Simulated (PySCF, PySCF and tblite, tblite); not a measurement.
# C5H7NOSe: a path driven as rotation about a bond, and NMR exchange

Aim: the barrier and rate of rotation about a bond in C5H7NOSe (`CNc1cc(O)c[se]1`), and what it does to NMR lines.

Programs: PySCF 2.14.0 with density-fitted response routines of our own, and tblite 0.8.0. All values are computed, except where a source is named. Atoms count from 0 throughout.

### 1 The molecule as given

15 atoms, charge 0, multiplicity 1; geometry from: force field or distance geometry start.

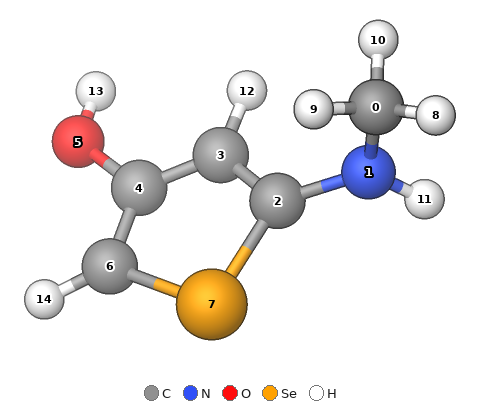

The starting geometry (carbon grey, nitrogen blue, oxygen red, selenium orange, hydrogen white), atoms numbered.

### 2 GFN2-xTB relaxation, start minimum

The job: settings as JSON, then the geometry in Å.

```
{"job": {"xc": "GFN2-xTB", "basis": "xTB", "kind": "relax"}, "charge": 0, "multiplicity": 1}
C     -2.577400     0.075200    -0.345600
N     -1.660600    -0.504800     0.598100
C     -0.259200    -0.593600     0.199900
C      0.654600     0.415200     0.286700
C      1.909900     0.219900    -0.103500
O      2.893800     1.256700    -0.019700
C      2.289500    -0.982300    -0.639300
Se     0.672300    -2.056400    -0.566100
H     -3.580800    -0.357600    -0.333200
H     -2.137700     0.007900    -1.352500
H     -2.625700     1.157400    -0.071600
H     -1.955300    -0.859800     1.533700
H      0.315300     1.396800     0.739800
H      2.775500     2.089400     0.486500
H      3.281400    -1.256200    -1.002900
```

On the command line:

```console
OMP_NUM_THREADS=1 python ens_run.py task.json out
```

This one command runs the whole study; its stages follow in the order run.

Standard output:

```text
step      E/eV     max force
  0    -662.82324    5.507
  1    -663.29895    1.936
  2    -663.43788    0.995
  3    -663.61029    1.064
  4    -663.67208    0.996
  5    -663.72019    0.571
  6    -663.74170    0.490
  7    -663.76466    0.490
  8    -663.77977    0.523
  9    -663.79410    0.288
 10    -663.80211    0.222
 11    -663.80813    0.255
 12    -663.81485    0.360
 13    -663.82346    0.357
 14    -663.83120    0.211
 15    -663.83584    0.151
 16    -663.83868    0.150
 17    -663.84155    0.170
 18    -663.84522    0.177
 19    -663.84854    0.142
 20    -663.85072    0.145
 21    -663.85239    0.152
 22    -663.85417    0.154
 23    -663.85722    0.124
 24    -663.85872    0.107
 25    -663.85958    0.074
 26    -663.86011    0.061
 27    -663.86060    0.050
 28    -663.86097    0.059
 29    -663.86127    0.053
 30    -663.86160    0.057
 31    -663.86202    0.062
 32    -663.86246    0.048
 33    -663.86284    0.053
 34    -663.86322    0.060
 35    -663.86364    0.068
 36    -663.86410    0.061
 37    -663.86453    0.054
 38    -663.86495    0.049
 39    -663.86544    0.062
 40    -663.86613    0.074
 41    -663.86701    0.092
 42    -663.86789    0.101
 43    -663.86866    0.078
 44    -663.86933    0.067
 45    -663.86983    0.060
 46    -663.87034    0.073
 47    -663.87102    0.080
 48    -663.87181    0.080
 49    -663.87249    0.070
 50    -663.87268    0.073
 51    -663.87298    0.034
 52    -663.87308    0.028
 53    -663.87328    0.027
 54    -663.87342    0.036
 55    -663.87365    0.038
 56    -663.87389    0.041
 57    -663.87422    0.054
 58    -663.87473    0.070
 59    -663.87569    0.090
 60    -663.87735    0.131
 61    -663.87975    0.171
 62    -663.88252    0.211
 63    -663.88221    0.265
 64    -663.88827    0.152
 65    -663.89100    0.151
 66    -663.89391    0.331
 67    -663.89886    0.182
 68    -663.90474    0.267
 69    -663.89648    0.750
 70    -663.91311    0.260
 71    -663.91801    0.290
 72    -663.92645    0.516
 73    -663.93522    0.413
 74    -663.95048    0.456
 75    -663.95356    0.488
 76    -663.96515    0.223
 77    -663.97403    0.343
 78    -663.99229    0.458
 79    -664.00768    0.485
 80    -664.02274    0.452
 81    -664.03930    0.408
 82    -664.06224    0.417
 83    -664.08043    0.406
 84    -664.08976    0.264
 85    -664.09869    0.223
 86    -664.10420    0.159
 87    -664.10732    0.336
 88    -664.11130    0.148
 89    -664.11328    0.105
 90    -664.11529    0.121
 91    -664.11716    0.121
 92    -664.11913    0.093
 93    -664.12033    0.084
 94    -664.12120    0.083
 95    -664.12226    0.096
 96    -664.12351    0.104
 97    -664.12497    0.089
 98    -664.12632    0.081
 99    -664.12734    0.067
100    -664.12823    0.086
101    -664.12915    0.098
102    -664.13006    0.090
103    -664.13082    0.075
104    -664.13138    0.067
105    -664.13182    0.072
106    -664.13226    0.079
107    -664.13274    0.057
108    -664.13324    0.060
109    -664.13374    0.056
110    -664.13423    0.068
111    -664.13474    0.090
112    -664.13519    0.069
113    -664.13554    0.042
114    -664.13579    0.055
115    -664.13610    0.072
116    -664.13649    0.088
117    -664.13693    0.059
118    -664.13735    0.059
119    -664.13777    0.060
120    -664.13813    0.079
121    -664.13844    0.062
122    -664.13862    0.033
123    -664.13877    0.028
124    -664.13891    0.044
125    -664.13908    0.058
126    -664.13923    0.027
127    -664.13934    0.035
128    -664.13944    0.038
129    -664.13956    0.040
130    -664.13972    0.041
131    -664.13990    0.032
132    -664.14009    0.040
133    -664.14026    0.031
134    -664.14041    0.024
135    -664.14051    0.029
136    -664.14059    0.025
137    -664.14067    0.019
138    -664.14075    0.018
139    -664.14083    0.022
140    -664.14087    0.022
141    -664.14090    0.018
142    -664.14094    0.015
143    -664.14097    0.014
144    -664.14099    0.010
145    -664.14101    0.007
146    -664.14102    0.007
147    -664.14103    0.007
148    -664.14104    0.005
149    -664.14104    0.005
150    -664.14104    0.005
151    -664.14105    0.006
152    -664.14105    0.009
153    -664.14106    0.009
154    -664.14107    0.006
155    -664.14107    0.003
156    -664.14107    0.002
```

Gain 1.318 eV; displacement 1.00 Å root mean square.

### 3 Relaxed scan, rotation

The job: settings as JSON, then the geometry in Å.

```
{"job": {"xc": "GFN2-xTB", "basis": "xTB", "coordinate": [["t", [3, 4, 5, 13], 0.5], ["t", [6, 4, 5, 13], 0.5]], "kind": "drive"}, "charge": 0, "multiplicity": 1}
C     -2.621787    -0.457200    -0.398171
N     -1.580561    -0.005612     0.489023
C     -0.274213    -0.061939     0.071275
C      0.792492     0.558956     0.653555
C      2.052985     0.255109     0.066773
O      3.225180     0.780338     0.522071
C      2.015311    -0.592653    -0.993992
Se     0.276327    -1.139704    -1.371802
H     -3.578755    -0.407673     0.116926
H     -2.420186    -1.497728    -0.667696
H     -2.677043     0.131937    -1.323829
H     -1.804821     0.819481     1.028525
H      0.694135     1.224590     1.497057
H      3.042399     1.346895     1.279800
H      2.854123    -0.946808    -1.559276
```

Standard output:

```text
point  coordinate     E/eV
  0    -74.400     -664.13047
  1    -59.600     -664.10121
  2    -44.700     -664.05972
  3    -29.600     -664.01488
  4    -14.500     -663.97904
  5      0.700     -663.96354
  6     16.000     -663.97546
  7     31.100     -664.01433
  8     46.200     -664.06710
  9     61.100     -664.12078
 10     76.000     -664.15952
 11     90.700     -664.17212
```

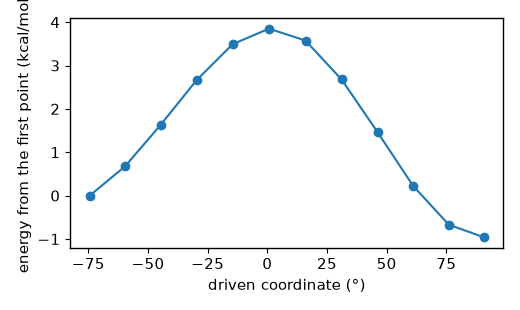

Energy along the scan.

### 4 Nudged elastic band, leg 1

Changed since step 3:

```diff
@@ -1,2 +1,2 @@
-{"job": {"xc": "GFN2-xTB", "basis": "xTB", "coordinate": [["t", [3, 4, 5, 13], 0.5], ["t", [6, 4, 5, 13], 0.5]], "kind": "drive"}, "charge": 0, "multiplicity": 1}
+{"job": {"xc": "GFN2-xTB", "basis": "xTB", "kind": "neb"}, "charge": 0, "multiplicity": 1}
 C     -2.621787    -0.457200    -0.398171
```

Standard output:

```text
image   E - E0 / eV
  0       0.0000
  1       0.0535
  2       0.1455
  3       0.1747
  4       0.0874
  5      -0.0095
  6      -0.0321
```

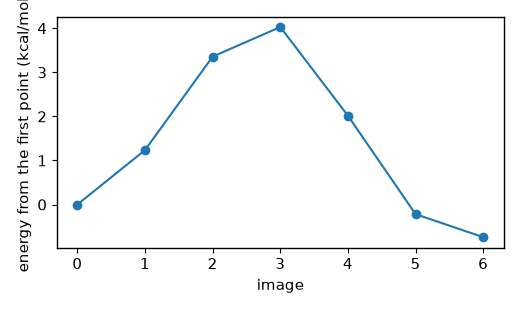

Energy along the band.

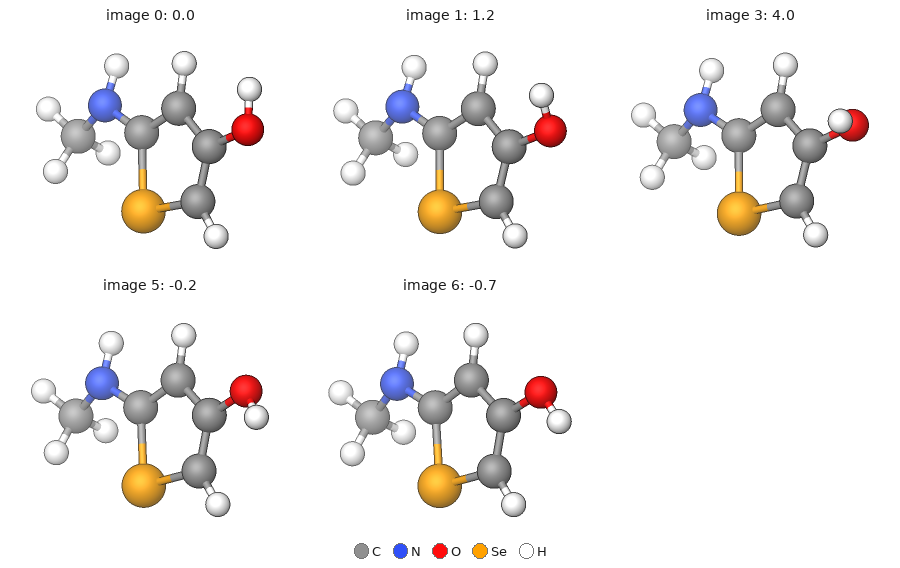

Images along the band, with energies in kcal/mol.

### 5 Saddle search, leg 1

The job: settings as JSON, then the geometry in Å.

```
{"job": {"xc": "GFN2-xTB", "basis": "xTB", "kind": "saddle"}, "charge": 0, "multiplicity": 1}
C     -2.649257    -0.492974    -0.377133
N     -1.624458    -0.024869     0.521688
C     -0.311646    -0.037991     0.120510
C      0.703671     0.689736     0.664693
C      1.990571     0.415261     0.125623
O      3.097691     1.119323     0.544455
C      2.026123    -0.526696    -0.853528
Se     0.331073    -1.208903    -1.210112
H     -3.609930    -0.461727     0.132664
H     -2.430062    -1.528982    -0.649740
H     -2.711386     0.100051    -1.299643
H     -1.869008     0.801245     1.051622
H      0.559198     1.425249     1.436781
H      3.605268     0.603329     1.177742
H      2.892152    -0.872053    -1.385624
```

Standard output:

```text
step      E/eV     max force
  0    -663.96639   0.0642
  1    -663.96542   0.1839
  2    -663.96558   0.0326
  3    -663.96610   0.0381
  4    -663.96606   0.0971
  5    -663.96626   0.0334
  6    -663.96629   0.0032
lowest wavenumbers (cm-1): -377.7 72.9 130.9 185.7 222.2 238.6
```

Point group C1; 1 imaginary mode, 378i cm⁻¹, carried by H13. Steps downhill from it reached both ends.

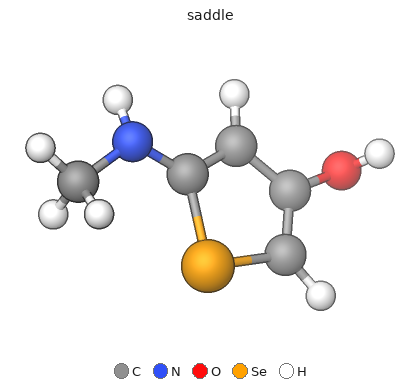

The saddle point.

### 6 Shieldings, start: PBE0/pcSseg-1

The job: settings as JSON, then the geometry in Å.

```
{"job": {"kind": "nmr", "xc": "PBE0", "basis": "pcSseg-1", "pop": false}, "charge": 0, "multiplicity": 1}
C     -2.621787    -0.457200    -0.398171
N     -1.580561    -0.005612     0.489023
C     -0.274213    -0.061939     0.071275
C      0.792492     0.558956     0.653555
C      2.052985     0.255109     0.066773
O      3.225180     0.780338     0.522071
C      2.015311    -0.592653    -0.993992
Se     0.276327    -1.139704    -1.371802
H     -3.578755    -0.407673     0.116926
H     -2.420186    -1.497728    -0.667696
H     -2.677043     0.131937    -1.323829
H     -1.804821     0.819481     1.028525
H      0.694135     1.224590     1.497057
H      3.042399     1.346895     1.279800
H      2.854123    -0.946808    -1.559276
```

Standard output:

```text
coarse grid: 60840 points
cycle   1  E = -2725.1948216885  dE =  4.959e-01  |g| = 9.242e-01  |ddm| = 3.979e+00
cycle   2  E = -2725.1272410038  dE =  6.758e-02  |g| = 9.651e-01  |ddm| = 1.460e+00
cycle   3  E = -2725.2769013670  dE = -1.497e-01  |g| = 2.379e-01  |ddm| = 1.126e+00
cycle   4  E = -2725.2884932906  dE = -1.159e-02  |g| = 9.053e-02  |ddm| = 3.168e-01
cycle   5  E = -2725.2903824675  dE = -1.889e-03  |g| = 2.603e-02  |ddm| = 1.047e-01
cycle   6  E = -2725.2905367822  dE = -1.543e-04  |g| = 7.023e-03  |ddm| = 2.949e-02
cycle   7  E = -2725.2905476545  dE = -1.087e-05  |g| = 2.239e-03  |ddm| = 7.329e-03
cycle   8  E = -2725.2905487373  dE = -1.083e-06  |g| = 7.373e-04  |ddm| = 2.300e-03
final grid: 128920 points
cycle   9  E = -2725.2905234115  dE =  1.932e-07  |g| = 1.156e-03  |ddm| = 2.488e-03
cycle  10  E = -2725.2905226708  dE =  7.407e-07  |g| = 2.004e-03  |ddm| = 3.134e-03
cycle  11  E = -2725.2905237641  dE = -1.093e-06  |g| = 1.994e-04  |ddm| = 2.072e-03
cycle  12  E = -2725.2905237728  dE = -8.718e-09  |g| = 3.167e-05  |ddm| = 1.677e-04
cycle  13  E = -2725.2905237731  dE = -2.483e-10  |g| = 6.580e-06  |ddm| = 3.486e-05
converged SCF energy = -2725.2905237731

GIAO shielding tensors (ppm)
atom      isotropic    diamagn.    paramagn.     s11        s22        s33       span
  0 C      150.896     245.103     -94.207    128.427    138.941    185.320     56.894
  1 N      185.653     323.648    -137.995    125.813    182.187    248.960    123.147
  2 C       13.708     256.661    -242.952    -54.250     -7.958    103.333    157.583
  3 C       88.766     256.270    -167.504     38.034     99.300    128.963     90.929
  4 C       28.092     254.836    -226.744    -45.097     36.854     92.520    137.617
  5 O      220.679     385.108    -164.429    153.486    247.826    260.725    107.238
  6 C       94.917     257.469    -162.551     27.385    114.042    143.324    115.939
  7 Se    1340.984    2997.219   -1656.236    975.712   1386.351   1660.888    685.176
  8 H       28.700      27.207       1.493     23.707     26.554     35.839     12.132
  9 H       28.966      29.116      -0.151     24.268     28.511     34.118      9.850
 10 H       28.889      28.684       0.204     25.228     26.263     35.175      9.947
 11 H       28.337      34.713      -6.376     18.693     29.177     37.140     18.447
 12 H       26.228      33.944      -7.716     22.430     26.626     29.628      7.198
 13 H       27.736      31.595      -3.859     19.036     26.709     37.464     18.428
 14 H       26.111      30.692      -4.580     21.877     26.290     30.167      8.290
```

Wall time 23 s (1 thread of Intel Xeon 6975P-C, shared host); peak memory 1 GiB.

Key values: HOMO -5.33 eV, LUMO 0.17 eV; dipole 3.53 D.

### 7 Shieldings, saddle of leg 1: PBE0/pcSseg-1

The job: settings as JSON, then the geometry in Å.

```
{"job": {"kind": "nmr", "xc": "PBE0", "basis": "pcSseg-1", "pop": false}, "charge": 0, "multiplicity": 1}
C     -2.635511    -0.518958    -0.364633
N     -1.629551     0.023400     0.512249
C     -0.314482    -0.000916     0.119397
C      0.716006     0.693434     0.680154
C      1.993971     0.410969     0.122306
O      3.128425     1.068051     0.545575
C      2.006579    -0.502708    -0.883395
Se     0.300287    -1.141124    -1.251959
H     -3.604821    -0.469738     0.126932
H     -2.394745    -1.567467    -0.563175
H     -2.690189     0.008404    -1.327155
H     -1.894036     0.869493     0.998355
H      0.588662     1.409930     1.473113
H      3.564512     0.564726     1.240231
H      2.864891    -0.847496    -1.427996
```

Standard output:

```text
coarse grid: 60840 points
cycle   1  E = -2725.1899920999  dE =  4.776e-01  |g| = 9.313e-01  |ddm| = 3.969e+00
cycle   2  E = -2725.1187970936  dE =  7.120e-02  |g| = 9.801e-01  |ddm| = 1.396e+00
cycle   3  E = -2725.2739814315  dE = -1.552e-01  |g| = 2.313e-01  |ddm| = 1.085e+00
cycle   4  E = -2725.2849521570  dE = -1.097e-02  |g| = 9.349e-02  |ddm| = 3.156e-01
cycle   5  E = -2725.2870171763  dE = -2.065e-03  |g| = 2.460e-02  |ddm| = 1.052e-01
cycle   6  E = -2725.2871476632  dE = -1.305e-04  |g| = 7.454e-03  |ddm| = 2.905e-02
cycle   7  E = -2725.2871601303  dE = -1.247e-05  |g| = 2.464e-03  |ddm| = 7.971e-03
cycle   8  E = -2725.2871614413  dE = -1.311e-06  |g| = 7.632e-04  |ddm| = 2.637e-03
final grid: 128920 points
cycle   9  E = -2725.2871806229  dE =  2.437e-07  |g| = 1.254e-03  |ddm| = 2.879e-03
cycle  10  E = -2725.2871796543  dE =  9.686e-07  |g| = 2.243e-03  |ddm| = 3.610e-03
cycle  11  E = -2725.2871810475  dE = -1.393e-06  |g| = 2.254e-04  |ddm| = 2.385e-03
cycle  12  E = -2725.2871810588  dE = -1.128e-08  |g| = 3.577e-05  |ddm| = 1.862e-04
cycle  13  E = -2725.2871810591  dE = -2.915e-10  |g| = 6.674e-06  |ddm| = 3.844e-05
converged SCF energy = -2725.2871810591

GIAO shielding tensors (ppm)
atom      isotropic    diamagn.    paramagn.     s11        s22        s33       span
  0 C      150.937     245.144     -94.207    128.333    139.747    184.730     56.397
  1 N      185.741     323.266    -137.526    126.354    181.804    249.064    122.710
  2 C       14.973     257.143    -242.170    -53.678     -4.373    102.969    156.647
  3 C       82.925     252.431    -169.506     28.569     84.543    135.662    107.094
  4 C       26.107     252.472    -226.365    -49.064     43.650     83.735    132.799
  5 O      256.251     385.251    -129.000    182.823    278.620    307.311    124.488
  6 C       79.512     259.038    -179.526      2.874     95.035    140.628    137.753
  7 Se    1355.989    2997.494   -1641.505   1026.889   1433.889   1607.189    580.300
  8 H       28.663      27.091       1.572     23.676     26.557     35.756     12.080
  9 H       28.945      29.164      -0.219     24.273     28.461     34.101      9.828
 10 H       28.887      28.615       0.273     25.243     26.237     35.182      9.939
 11 H       28.251      34.301      -6.050     18.568     29.062     37.121     18.553
 12 H       25.700      32.280      -6.580     21.993     26.340     28.767      6.775
 13 H       29.228      30.125      -0.898     21.544     24.855     41.284     19.740
 14 H       25.517      31.179      -5.662     21.916     25.788     28.848      6.933
```

It took 22 s on 1 thread of Intel Xeon 6975P-C, shared host; peak memory 0.82 GiB.

This run: HOMO -5.46 eV, LUMO 0.12 eV; dipole 2.37 D.

### 8 Shieldings, end: PBE0/pcSseg-1

The job: settings as JSON, then the geometry in Å.

```
{"job": {"kind": "nmr", "xc": "PBE0", "basis": "pcSseg-1", "pop": false}, "charge": 0, "multiplicity": 1}
C     -2.644820    -0.492308    -0.473351
N     -1.670919     0.008727     0.462213
C     -0.340484    -0.016620     0.128748
C      0.662297     0.679771     0.734658
C      1.965627     0.386952     0.247159
O      3.042058     1.022885     0.783333
C      2.025164    -0.525611    -0.757984
Se     0.331644    -1.165732    -1.205504
H     -3.629544    -0.472762    -0.011015
H     -2.391954    -1.528341    -0.716358
H     -2.672739     0.082774    -1.408954
H     -1.948151     0.837434     0.970391
H      0.505552     1.394919     1.522170
H      3.845954     0.716834     0.348721
H      2.906132    -0.891365    -1.252656
```

Standard output:

```text
coarse grid: 60840 points
cycle   1  E = -2725.1987737887  dE =  4.947e-01  |g| = 9.189e-01  |ddm| = 3.983e+00
cycle   2  E = -2725.1265807544  dE =  7.219e-02  |g| = 9.696e-01  |ddm| = 1.386e+00
cycle   3  E = -2725.2778904683  dE = -1.513e-01  |g| = 2.442e-01  |ddm| = 1.067e+00
cycle   4  E = -2725.2905874823  dE = -1.270e-02  |g| = 8.286e-02  |ddm| = 3.112e-01
cycle   5  E = -2725.2921418533  dE = -1.554e-03  |g| = 2.141e-02  |ddm| = 8.655e-02
cycle   6  E = -2725.2922345903  dE = -9.274e-05  |g| = 6.297e-03  |ddm| = 2.192e-02
cycle   7  E = -2725.2922421642  dE = -7.574e-06  |g| = 2.607e-03  |ddm| = 7.103e-03
final grid: 128920 points
cycle   8  E = -2725.2922119937  dE =  4.596e-06  |g| = 4.892e-03  |ddm| = 7.014e-03
cycle   9  E = -2725.2921925591  dE =  1.943e-05  |g| = 9.815e-03  |ddm| = 1.376e-02
cycle  10  E = -2725.2922182852  dE = -2.573e-05  |g| = 5.100e-04  |ddm| = 9.463e-03
cycle  11  E = -2725.2922183506  dE = -6.544e-08  |g| = 6.902e-05  |ddm| = 5.037e-04
cycle  12  E = -2725.2922183513  dE = -6.735e-10  |g| = 2.012e-05  |ddm| = 7.084e-05
converged SCF energy = -2725.2922183513

GIAO shielding tensors (ppm)
atom      isotropic    diamagn.    paramagn.     s11        s22        s33       span
  0 C      150.705     244.962     -94.257    128.699    138.704    184.712     56.013
  1 N      185.174     322.998    -137.824    125.460    180.948    249.115    123.654
  2 C       13.611     256.264    -242.653    -53.088     -6.729    100.650    153.739
  3 C       88.158     251.652    -163.495     34.487     91.379    138.608    104.121
  4 C       25.617     252.657    -227.040    -49.540     35.336     91.055    140.594
  5 O      215.794     383.202    -167.408    136.443    240.678    270.260    133.817
  6 C       98.167     261.692    -163.525     31.536    123.834    139.133    107.596
  7 Se    1360.037    2997.423   -1637.386    995.607   1406.756   1677.748    682.141
  8 H       28.688      26.974       1.714     23.747     26.510     35.807     12.061
  9 H       28.969      29.093      -0.124     24.145     28.746     34.015      9.871
 10 H       28.852      28.540       0.312     25.153     26.162     35.241     10.088
 11 H       28.265      34.155      -5.889     18.695     29.024     37.076     18.381
 12 H       25.899      31.948      -6.049     21.926     26.535     29.234      7.307
 13 H       27.436      29.246      -1.810     19.823     25.930     36.554     16.731
 14 H       26.523      32.507      -5.985     22.354     26.741     30.473      8.118
```

Wall time 22 s (1 thread of Intel Xeon 6975P-C, shared host); peak memory 0.82 GiB.

In short: HOMO -5.36 eV, LUMO 0.24 eV; dipole 1.46 D.

(Part 1 of 2 ends here.)
